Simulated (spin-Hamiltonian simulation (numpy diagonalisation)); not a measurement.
# EPR spectrum of VO²⁺

The curve is the simulated first-derivative EPR signal of the vanadyl ion VO²⁺ in a powder at 9.4 GHz. The parameters are chosen ones, not those of a real sample.

| parameter | value |
| --- | --- |
| electron spin S | 1/2 |
| g along x, y, z | 1.9609, 1.9705, 1.9261 |
| A(⁵¹V) along x, y, z (MHz) | −203, −203, −460 |
| isotopes | natural |
| neighbouring atoms | 2 × P, 58.0 MHz (isotropic) and a dipolar part of 3.60 MHz to ³¹P |
| microwave frequency (GHz) | 9.4 |
| line width, peak to peak (mT) | 3 |

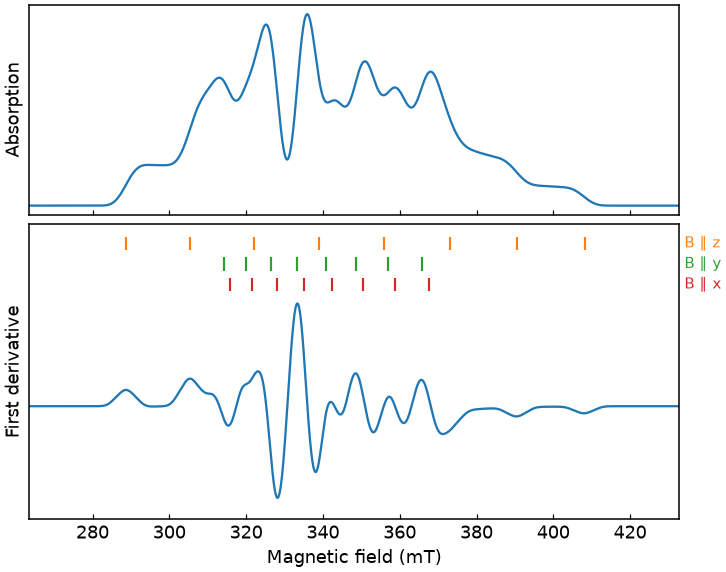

The marks above the curve show where single crystallites absorb with the field along the named axis, the nucleus included, without the splitting by neighbouring nuclei. The ⁵¹V nucleus (spin 7/2) splits the signal into eight. The widest comb belongs to crystallites whose z axis lies along the field: 288.7 to 408.1 mT in steps of 17.07 mT on average, which is |A| = 460 MHz at g = 1.926. The nuclei of neighbouring atoms divide or blur these lines further.
